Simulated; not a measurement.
# Simulated STM of Ag(110)-(1x2)-P, shortbridge site

What would an STM show on Ag(110)-(1x2)-P, shortbridge site at several biases?

Method: plane-wave DFT, PBE, built-in PAW, in the first sound run; inputs show where later runs differ.

### Step 1. The structure

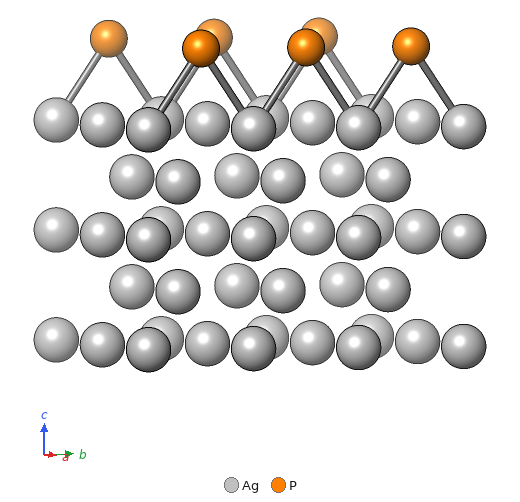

The cell as given, from the side, with the c axis up (silver light grey, phosphorus orange). 1×3×1 cells are drawn. Some periodic images of atoms are drawn too.

The cell holds 11 atoms: 10 Ag and 1 P. Its edges and angles: a = 8.180 Å, b = 2.892 Å, c = 24.909 Å, α = 90.0°, β = 90.0°, γ = 90.0°. Vacuum lies along c.

### Step 2. Relaxation

The structure is relaxed first, because levels and dipoles at a surface follow the positions of the outer atoms.

The input, input.yaml:

```yaml
crystal:
  lattice:
    - [8.18, 0.0, 0.0]
    - [0.0, 2.8920667351, 0.0]
    - [0.0, 0.0, 24.9086106999]
  atoms:
    - { symbol: Ag, position: [0.0, 0.0, 0.3412474546] }
    - { symbol: Ag, position: [0.5, 0.0, 0.3412474546] }
    - { symbol: Ag, position: [0.25, 0.5, 0.3993010083] }
    - { symbol: Ag, position: [0.75, 0.5, 0.3993010083] }
    - { symbol: Ag, position: [0.0, 0.0, 0.4573545619] }
    - { symbol: Ag, position: [0.5, 0.0, 0.4573545619] }
    - { symbol: Ag, position: [0.25, 0.5, 0.5154081156] }
    - { symbol: Ag, position: [0.75, 0.5, 0.5154081156] }
    - { symbol: Ag, position: [0.0, 0.0, 0.5734616692] }
    - { symbol: Ag, position: [0.5, 0.0, 0.5734616692] }
    - { symbol: P, position: [0.0, 0.5, 0.6587525454] }
kpoints:
  mp_grid: { grid: [4, 10, 1] }
hamiltonian:
  xc: pbe
scf:
  occupations: { method: fermi_dirac, width: 0.1 }
  convergence: { dr2_threshold: 1.0e-08 }
efield:
  axis: 3
  dipole_correction: true
  ramp_position: 0.97
  ramp_width: 0.06
relax:
  f_tol: 0.015
  max_steps: 90
  constraints: [{ sites: [0, 1, 2, 3] }]
output:
  write_potential: true
  write_density: true
  volumetric_format: npy
```

On the command line:

```sh
> dft run input.yaml --threads 4 --pin off --max-ram 12288MiB --backend cpu --events-out ev --progress --plain --runs-dir out
```

Numbers of over 12 decimals in the logs are rounded to 6 here.

Output:

```text
Engine: dft, x86_64-unknown-linux-gnu
Pseudopotentials: kind: paw
Pseudopotential: Ag, paw, valence charge 19, recommended cutoff 420 eV (normal), Ag.paw
Pseudopotential: P, paw, valence charge 5, recommended cutoff 420 eV (normal), P.paw
Functional definition: PBE
  parameter kappa = 0.804
  parameter beta = 0.066725
  exchange = pbe_x(kappa = kappa, mu = beta*pi^2/3)
  correlation = pbe_c(beta = beta)
Crystal: 11 atoms, lattice volume = 589.266 Å³
Basis set: ecut = 420 eV, 11501 PW (Γ), exchange–correlation on 120×40×360 points (8 copies of the dense FFT grid, shifted against one another)
Bands: 117, of which v1, the nominal top of the filled ones, is band 98 counted from 1 (97 counted from 0)
Symmetry: 4 space group operations
Space group: Pmm2 (ITA 25), of the structure as read, at distance tolerance 8.4e-5 Å
k-points: 18 of 40
Non-local potential: Ag, projectors of the file, l = 0: 3, l = 1: 2, l = 2: 2, l = 3: 1
Non-local potential: P, projectors of the file, l = 0: 2, l = 1: 2, l = 2: 2
PAW form: soft (Blöchl's): semilocal exchange-correlation on the pseudo side does not see the compensation charge
PAW one-centre angular grid: Ag, 590 points (default); XC on 64 Gauss nodes
PAW one-centre angular grid: P, 110 points (default); XC on 64 Gauss nodes
Initial density: superposition of atomic densities (neutral atoms: chi_scale 0, normalization atom), corrected by the library's trained network
Initial wavefunctions: pseudopotential atomic-orbital guess
Functional: x = pbe(κ = 0.804, μ = 0.219515), c = pbe(β = 0.066725)
SCF iter   1: F=—  HF=-76657.397936 eV  |F-HF|=—  |Δ(HF+E_count)|=         —  Δρ=2.55e-3  dr2=5.46e-1  ethr=1.77e-3  p=-0.125 e·Å  D=-3.85e-2 V/Å  ΔV_dip=0.96 eV  dr2_dipole=1.39e-1  V_vac-E_F(+/−)=5.03/4.07 eV  ⟨swp⟩=7.9  Hψ=9119  notcnv=0  defer=78
efield: sawtooth ramp at fractional position 0.9700 (set: `efield.ramp_position`, or a place that a band, a saddle search or an elastic batch's reference lends), width 0.0600; the density the first Hamiltonian is built on has a dipole p = -0.125 e·Å; the dipole correction subtracts the counter field D = -3.85e-2 V/Å, which shifts the + side's vacuum level by +0.96 eV against the − side's; the planar-averaged density in the ramp window peaks in size at 7.0e-6 e/Å³
preconditioner: auto → LDOS  [metal: Δε(μ)=0.045 eV  Ē_g=8.468 eV  σ=0.100 eV  W_gap=0.11  n_scr=86 (ndim 8)  ℏωp=16.4 eV  f_vac=0.613  D(μ)=4.84/eV (n_scr^D=22)  β→1.0]
SCF iter   2: F=—  HF=-76657.385592 eV  |F-HF|=—  |Δ(HF+E_count)|=   1.23e-2  Δρ=1.03e-3  dr2=7.41e-3  ethr=2.80e-4  p=-0.142 e·Å  D=-4.36e-2 V/Å  ΔV_dip=1.09 eV  dr2_dipole=3.68e-5  V_vac-E_F(+/−)=5.23/4.14 eV  ⟨swp⟩=1.7  Hψ=2485  notcnv=0  defer=115
SCF iter   3: F=—  HF=-76657.386990 eV  |F-HF|=—  |Δ(HF+E_count)|=   1.40e-3  Δρ=9.89e-4  dr2=5.67e-3  ethr=3.80e-6  p=-0.141 e·Å  D=-4.34e-2 V/Å  ΔV_dip=1.08 eV  dr2_dipole=1.18e-4  V_vac-E_F(+/−)=5.22/4.14 eV  ⟨swp⟩=2.4  Hψ=3896  notcnv=0  defer=115
SCF iter   4: F=—  HF=-76657.385646 eV  |F-HF|=—  |Δ(HF+E_count)|=   1.34e-3  Δρ=2.39e-4  dr2=3.14e-4  ethr=2.91e-6  p=-0.142 e·Å  D=-4.37e-2 V/Å  ΔV_dip=1.09 eV  dr2_dipole=1.25e-6  V_vac-E_F(+/−)=5.23/4.15 eV  ⟨swp⟩=2.1  Hψ=3792  notcnv=0  defer=115
SCF iter   5: F=—  HF=-76657.385569 eV  |F-HF|=—  |Δ(HF+E_count)|=   7.63e-5  Δρ=4.26e-5  dr2=1.23e-5  ethr=1.61e-7  p=-0.142 e·Å  D=-4.37e-2 V/Å  ΔV_dip=1.09 eV  dr2_dipole=1.18e-7  V_vac-E_F(+/−)=5.24/4.15 eV  ⟨swp⟩=3.3  Hψ=3987  notcnv=0  defer=115
SCF iter   6: F=—  HF=-76657.385362 eV  |F-HF|=—  |Δ(HF+E_count)|=   2.08e-4  Δρ=1.61e-5  dr2=2.24e-6  ethr=6.33e-9  p=-0.142 e·Å  D=-4.37e-2 V/Å  ΔV_dip=1.09 eV  dr2_dipole=7.57e-8  V_vac-E_F(+/−)=5.24/4.15 eV  ⟨swp⟩=2.3  Hψ=3690  notcnv=0  defer=115
SCF iter   7: F=—  HF=-76657.385363 eV  |F-HF|=—  |Δ(HF+E_count)|=   1.02e-6  Δρ=4.72e-6  dr2=2.21e-7  ethr=1.15e-9  p=-0.142 e·Å  D=-4.37e-2 V/Å  ΔV_dip=1.09 eV  dr2_dipole=1.14e-8  V_vac-E_F(+/−)=5.24/4.15 eV  ⟨swp⟩=2.1  Hψ=3620  notcnv=0  defer=115
SCF iter   8: F=—  HF=-76657.385363 eV  |F-HF|=—  |Δ(HF+E_count)|=   9.75e-8  Δρ=2.42e-6  dr2=3.66e-8  ethr=1.13e-10  p=-0.142 e·Å  D=-4.37e-2 V/Å  ΔV_dip=1.09 eV  dr2_dipole=4.30e-10  V_vac-E_F(+/−)=5.24/4.15 eV  ⟨swp⟩=2.1  Hψ=3398  notcnv=0  defer=115
SCF iter   9: F=-76657.385363 eV  HF=-76657.385363 eV  |F-HF|=1.33e-8  |Δ(HF+E_count)|=   1.40e-8  Δρ=6.49e-7  dr2=3.43e-9  ethr=5.13e-12  p=-0.142 e·Å  D=-4.37e-2 V/Å  ΔV_dip=1.09 eV  dr2_dipole=4.82e-12  V_vac-E_F(+/−)=5.24/4.15 eV  ⟨swp⟩=9.1  Hψ=13421  notcnv=0
SCF 1 converged in 9 iterations: F = -76657.385363 eV  dr2 = 3.43e-9
  greatest PAW one-centre occupation: 1.000 electrons in one spin orbital (limit 2), on the Ag atom at site 8 (counted from 0), in its partial waves of l = 0
relax step   1: F+E_penalty+E_count = -76657.38536266 eV  Δ(F+E_penalty+E_count) = +0.000e0 eV  max|allowed force component| = 6.557e-1 eV/Å  Δτ_max = 0.0000 Å  (9 SCF iters, accepted)
Initial density: handed on by an earlier stage of this run
Initial wavefunctions: those handed on with the density
iter 1 solved again at ethr=6.77e-5 eV; its pass at ethr=3.10e-3 eV (dr2=1.32e-1 eV) is discarded
SCF iter   1: F=—  HF=-76657.478697 eV  |F-HF|=—  |Δ(HF+E_count)|=         —  Δρ=4.46e-3  dr2=1.24e-1  ethr=6.77e-5  p=-0.142 e·Å  D=-4.37e-2 V/Å  ΔV_dip=1.09 eV  dr2_dipole=5.15e-3  V_vac-E_F(+/−)=5.24/4.15 eV  ⟨swp⟩=2.1  Hψ=8735  notcnv=0  defer=97
efield: sawtooth ramp at fractional position 0.9700 (set: `efield.ramp_position`, or a place that a band, a saddle search or an elastic batch's reference lends), width 0.0600; the density the first Hamiltonian is built on has a dipole p = -0.142 e·Å; the dipole correction subtracts the counter field D = -4.37e-2 V/Å, which shifts the + side's vacuum level by +1.09 eV against the − side's; the planar-averaged density in the ramp window peaks in size at 1.4e-6 e/Å³
preconditioner: auto → LDOS  [metal: Δε(μ)=0.021 eV  Ē_g=8.464 eV  σ=0.100 eV  W_gap=0.05  n_scr=86 (ndim 8)  ℏωp=16.4 eV  f_vac=0.609  D(μ)=5.11/eV (n_scr^D=22)  β→1.0]
SCF iter   2: F=—  HF=-76657.466046 eV  |F-HF|=—  |Δ(HF+E_count)|=   1.27e-2  Δρ=2.98e-3  dr2=1.14e-1  ethr=6.34e-5  p=-0.137 e·Å  D=-4.21e-2 V/Å  ΔV_dip=1.05 eV  dr2_dipole=2.08e-2  V_vac-E_F(+/−)=5.23/4.18 eV  ⟨swp⟩=2.1  Hψ=3743  notcnv=0  defer=97
SCF iter   3: F=—  HF=-76657.446669 eV  |F-HF|=—  |Δ(HF+E_count)|=   1.94e-2  Δρ=4.63e-4  dr2=3.42e-3  ethr=5.86e-5  p=-0.139 e·Å  D=-4.26e-2 V/Å  ΔV_dip=1.06 eV  dr2_dipole=7.19e-4  V_vac-E_F(+/−)=5.23/4.17 eV  ⟨swp⟩=2.0  Hψ=3669  notcnv=0  defer=97
[...]
SCF iter   6: F=—  HF=-76657.452270 eV  |F-HF|=—  |Δ(HF+E_count)|=   2.47e-4  Δρ=5.71e-6  dr2=2.22e-7  ethr=3.01e-9  p=-0.138 e·Å  D=-4.24e-2 V/Å  ΔV_dip=1.06 eV  dr2_dipole=1.77e-9  V_vac-E_F(+/−)=5.23/4.17 eV  ⟨swp⟩=2.0  Hψ=3664  notcnv=0  defer=143
SCF iter   7: F=—  HF=-76657.452271 eV  |F-HF|=—  |Δ(HF+E_count)|=   1.80e-7  Δρ=2.27e-6  dr2=5.16e-8  ethr=1.14e-10  p=-0.138 e·Å  D=-4.24e-2 V/Å  ΔV_dip=1.06 eV  dr2_dipole=5.24e-9  V_vac-E_F(+/−)=5.23/4.17 eV  ⟨swp⟩=2.3  Hψ=3635  notcnv=0  defer=143
SCF iter   8: F=-76657.452271 eV  HF=-76657.452271 eV  |F-HF|=5.30e-9  |Δ(HF+E_count)|=   4.93e-8  Δρ=1.03e-6  dr2=8.44e-9  ethr=5.13e-12  p=-0.138 e·Å  D=-4.24e-2 V/Å  ΔV_dip=1.06 eV  dr2_dipole=6.32e-10  V_vac-E_F(+/−)=5.23/4.17 eV  ⟨swp⟩=7.3  Hψ=13653  notcnv=0
SCF 3 converged in 8 iterations: F = -76657.452271 eV  dr2 = 8.44e-9
  greatest PAW one-centre occupation: 1.001 electrons in one spin orbital (limit 2), on the Ag atom at site 8 (counted from 0), in its partial waves of l = 0
relax step   3: F+E_penalty+E_count = -76657.45227071 eV  Δ(F+E_penalty+E_count) = -6.037e-3 eV  max|allowed force component| = 1.997e-2 eV/Å  Δτ_max = 0.0580 Å  (8 SCF iters, accepted)
SCF iter   1: F=—  HF=-76657.452563 eV  |F-HF|=—  |Δ(HF+E_count)|=         —  Δρ=6.78e-5  dr2=2.88e-5  ethr=1.67e-7  p=-0.138 e·Å  D=-4.24e-2 V/Å  ΔV_dip=1.06 eV  dr2_dipole=3.60e-6  V_vac-E_F(+/−)=5.23/4.17 eV  ⟨swp⟩=3.0  Hψ=4963  notcnv=0  defer=143
efield: sawtooth ramp at fractional position 0.9700 (set: `efield.ramp_position`, or a place that a band, a saddle search or an elastic batch's reference lends), width 0.0600; the density the first Hamiltonian is built on has a dipole p = -0.138 e·Å; the dipole correction subtracts the counter field D = -4.24e-2 V/Å, which shifts the + side's vacuum level by +1.06 eV against the − side's; the planar-averaged density in the ramp window peaks in size at 1.4e-6 e/Å³
preconditioner: auto → LDOS  [metal: Δε(μ)=0.023 eV  Ē_g=8.509 eV  σ=0.100 eV  W_gap=0.06  n_scr=86 (ndim 8)  ℏωp=16.4 eV  f_vac=0.611  D(μ)=5.09/eV (n_scr^D=22)  β→1.0]
SCF iter   2: F=—  HF=-76657.452594 eV  |F-HF|=—  |Δ(HF+E_count)|=   3.11e-5  Δρ=4.74e-5  dr2=1.65e-5  ethr=1.48e-8  p=-0.138 e·Å  D=-4.24e-2 V/Å  ΔV_dip=1.06 eV  dr2_dipole=4.97e-7  V_vac-E_F(+/−)=5.23/4.17 eV  ⟨swp⟩=2.3  Hψ=4038  notcnv=0  defer=143
SCF iter   3: F=—  HF=-76657.452329 eV  |F-HF|=—  |Δ(HF+E_count)|=   2.65e-4  Δρ=1.02e-5  dr2=7.29e-7  ethr=8.48e-9  p=-0.138 e·Å  D=-4.24e-2 V/Å  ΔV_dip=1.06 eV  dr2_dipole=3.65e-8  V_vac-E_F(+/−)=5.23/4.17 eV  ⟨swp⟩=2.0  Hψ=3496  notcnv=0  defer=143
SCF iter   4: F=—  HF=-76657.452329 eV  |F-HF|=—  |Δ(HF+E_count)|=   4.85e-8  Δρ=6.07e-6  dr2=2.25e-7  ethr=3.74e-10  p=-0.138 e·Å  D=-4.24e-2 V/Å  ΔV_dip=1.06 eV  dr2_dipole=6.91e-9  V_vac-E_F(+/−)=5.23/4.17 eV  ⟨swp⟩=3.0  Hψ=4017  notcnv=0  defer=143
SCF iter   5: F=—  HF=-76657.452329 eV  |F-HF|=—  |Δ(HF+E_count)|=   1.84e-8  Δρ=8.53e-7  dr2=1.12e-8  ethr=1.15e-10  p=-0.138 e·Å  D=-4.24e-2 V/Å  ΔV_dip=1.06 eV  dr2_dipole=9.33e-10  V_vac-E_F(+/−)=5.23/4.17 eV  ⟨swp⟩=2.1  Hψ=3578  notcnv=0  defer=143
SCF iter   6: F=-76657.452329 eV  HF=-76657.452329 eV  |F-HF|=3.71e-9  |Δ(HF+E_count)|=   2.22e-8  Δρ=4.74e-7  dr2=1.29e-9  ethr=5.13e-12  p=-0.138 e·Å  D=-4.24e-2 V/Å  ΔV_dip=1.06 eV  dr2_dipole=5.02e-11  V_vac-E_F(+/−)=5.23/4.17 eV  ⟨swp⟩=8.6  Hψ=12494  notcnv=0
SCF 4 converged in 6 iterations: F = -76657.452329 eV  dr2 = 1.29e-9
relax step   4: F+E_penalty+E_count = -76657.45232876 eV  Δ(F+E_penalty+E_count) = -5.805e-5 eV  max|allowed force component| = 1.295e-3 eV/Å  Δτ_max = 0.0050 Å  (6 SCF iters, accepted)
NSCF: frozen V_eff on 18 k-points
the band table was solved once a step of the walk had ended and its energy, with any forces and stress, was formed, with the checks that follow a solve (11174 applications of the Hamiltonian). They found nothing against the state; the energy, forces and stress were not computed again (output.eigenvalues in the input reference)
WARN: The output density's exchange-correlation potential varies sharply where the density is thin. Do not read a vacuum level from v_tot or v_xc, or from such a field of the output density. On a cell that repeats whose density bears no net charge and no dipole along the vacuum's axis use v_es (v_loc + v_h of the components); under efield.dipole_correction with no amplitude use v_es + v_field, which holds any externa [...]
SCF converged after 6 iterations
Free energy (F): -76657.452329 eV
Harris-Foulkes:  -76657.452329 eV  (|F-HF|=3.71e-9)
Internal energy: -76657.292395 eV  (E = F + TS)
E sigma→0 (E₀):  -76657.372362 eV
Entropy (-TS):   -0.159934 eV (-14.539 meV/atom)
Fermi energy:    2.092861 eV
Dipole field:    D = -0.042406 V/Å  (p = -0.138093 e·Å, saw-weighted, corrected)
Work function:   Φ+ = 5.2277 eV   Φ− = 4.1714 eV
Levels:          The Fermi level and band energies are counted from a zero that moves with the ramp; work functions are not
--- Per-component energies (eV) ---
  E_band       = -5231.315917
  E_kinetic    = 5335.658377
  E_local      = -312021.189345  (includes V_loc(G=0)·N_el)
  E_nonlocal   = 836.097122
  E_hartree    = 153575.975604
  E_xc         = -1902.335213
  E_vxc        = -2398.793002  (∫ρ·V_xc dr)
  E_paw        = -39592.204193  (= ΣΔE_a)
  E_vpaw       = -4127.798200  (= ΣTr[D̂ρ^β])
  E_aug_tail   = 0.003247  (compensation charges beyond the density's cutoff)
  E_efield     = 0.002928  (sawtooth field / dipole correction)
  E_vefield    = -7.246804  (∫n·V_field dr)
  E_ewald      = 117110.699079
  E_smearing   = -0.159934  (= −TS)
  E_closure    = -0.000000  (closes the sum)
  Σ components = -76657.452329   (vs F -76657.452329, Δ=0.00e0)
--- Forces (eV/Å), atoms counted from 1 ---
  atom   1  Ag     0.00000000     0.00000000     0.19110713
  atom   2  Ag     0.00000000     0.00000000     0.12447523
  atom   3  Ag    -0.01902497    -0.00000000    -0.15779029
  atom   4  Ag     0.01902497    -0.00000000    -0.15779029
  atom   5  Ag     0.00000000     0.00000000     0.00129529
  atom   6  Ag     0.00000000     0.00000000     0.00036710
  atom   7  Ag     0.00046583     0.00000000    -0.00068025
  atom   8  Ag    -0.00046583    -0.00000000    -0.00068025
  atom   9  Ag     0.00000000    -0.00000000    -0.00054889
  atom  10  Ag     0.00000000    -0.00000000    -0.00085401
  atom  11  P      0.00000000     0.00000000     0.00110658
  max |Σ_I F_I| component: 7.35e-6 eV/Å
--- Band table (eV; the first three rows and the last of 18) ---
  k-point 0: bands = [... 94 lower, -0.7413, -0.1573, 0.1722, 0.3482, 1.3298, 1.4542, 2.7194, 2.8329, ... 15 higher]
  k-point 1: bands = [... 94 lower, -0.4303, 0.1006, 0.5110, 0.6585, 1.5784, 1.7269, 3.0260, 3.0884, ... 15 higher]
  k-point 2: bands = [... 94 lower, 0.1788, 0.5679, 1.1858, 1.2586, 2.2040, 2.3083, 3.3540, 3.5630, ... 15 higher]
  k-point 17: bands = [... 94 lower, 2.2220, 2.2347, 2.7617, 2.7694, 3.6185, 3.6229, 3.7828, 4.4408, ... 15 higher]
--- Relaxed structure (4 steps of the walk, 4 accepted, 0 SCFs on fresh bases) ---
  F+E_penalty+E_count = -76657.45232876 eV   max|allowed force component| = 1.295e-3 eV/Å
  atoms:
    - { symbol: Ag, position: [0.0, 0.0, 0.3412474546] }
    - { symbol: Ag, position: [0.5, 0.0, 0.3412474546] }
    - { symbol: Ag, position: [0.25, 0.500000, 0.3993010083] }
    - { symbol: Ag, position: [0.75, 0.500000, 0.3993010083] }
    - { symbol: Ag, position: [0.0, 1.6465822263186818e-18, 0.460799] }
    - { symbol: Ag, position: [0.5, 1.076977599474269e-18, 0.459607] }
    - { symbol: Ag, position: [0.250092, 0.500000, 0.519587] }
    - { symbol: Ag, position: [0.749908, 0.500000, 0.519587] }
    - { symbol: Ag, position: [0.0, 2.9027207941350434e-18, 0.579533] }
    - { symbol: Ag, position: [0.5, 1.3666096239157993e-18, 0.576320] }
    - { symbol: P, position: [0.0, 0.500000, 0.659919] }
```

Run time: 1.7 min. Hardware: 4 threads of Intel Xeon Platinum 8375C at 2.90GHz (Ice Lake), shared host; peak memory 2 GiB; 6.5 min of CPU time.

Step by step:

| step | energy less that of the first step (eV) | largest force component (eV/Å) |
| --- | --- | --- |
| 1 | 0.0000 | 0.6557 |
| 2 | -0.0609 | 0.1683 |
| 3 | -0.0669 | 0.0200 |
| 4 | -0.0670 | 0.0013 |

The run keeps the 4 symmetry operations that it works with, so distortions that break them were not tested.

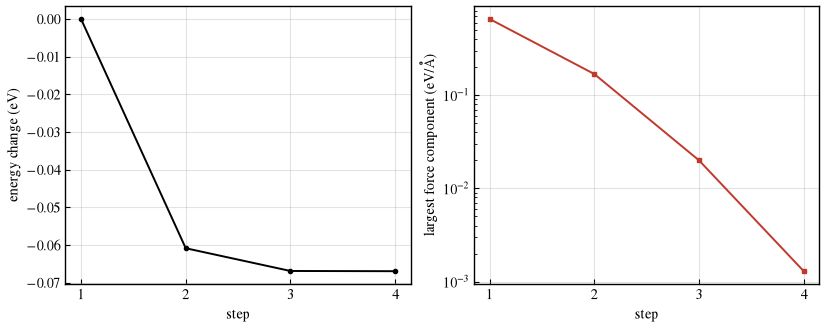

Energy and largest force along the relaxation.

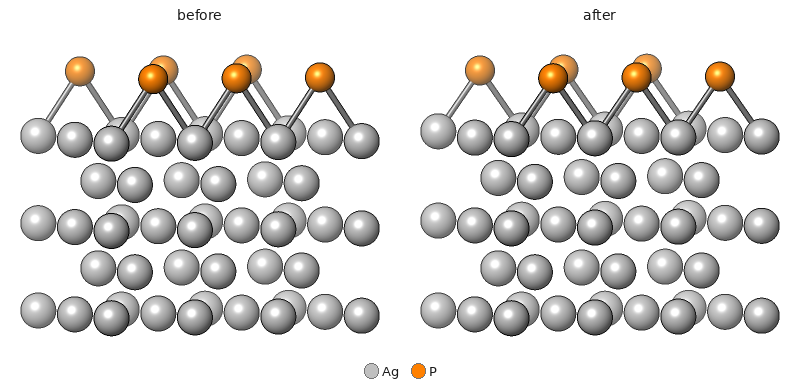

Before and after, at one scale.

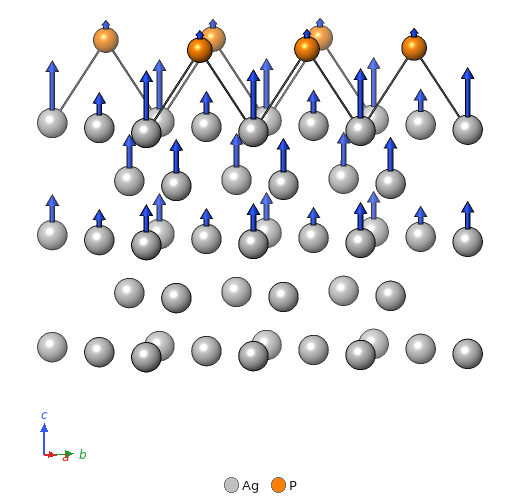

Displacements in the relaxation, exaggerated; the longest in the cell stands for 0.15 Å. 1×3×1 cells are drawn. Some periodic images of atoms are drawn too.

The atoms that moved most (Å):

| atom | dx | dy | dz | length |
| --- | --- | --- | --- | --- |
| Ag9 | 0.000 | 0.000 | 0.151 | 0.151 |
| Ag7 | 0.001 | 0.000 | 0.104 | 0.104 |
| Ag8 | -0.001 | 0.000 | 0.104 | 0.104 |
| Ag5 | 0.000 | 0.000 | 0.086 | 0.086 |
| Ag10 | 0.000 | 0.000 | 0.071 | 0.071 |
| Ag6 | 0.000 | 0.000 | 0.056 | 0.056 |
| P11 | 0.000 | 0.000 | 0.029 | 0.029 |

Numbers from this step:

- energy at zero smearing: -76657.3724 eV
- work function, upper face: 5.228 eV
- work function, lower face: 4.171 eV
- dipole along the normal: -0.1381 e·Å
- step between the vacuum levels: 1.056 eV

The relaxation took 4 steps and lowered the energy by 0.067 eV; the largest force on the free atoms ends at 0.0013 eV/Å.

The work function of the upper face is 5.23 eV.

[end of part 1 of 3]

[Logs are printed without paths, hosts, clocks, repeated set-up lines and the standing remarks that a program may print on its own settings, such as how far it seeks lower states.]

[Hosts, paths, dates, database ids (printed as entryN), source tags and the programs' standing remarks are cut or masked in the printed files.]
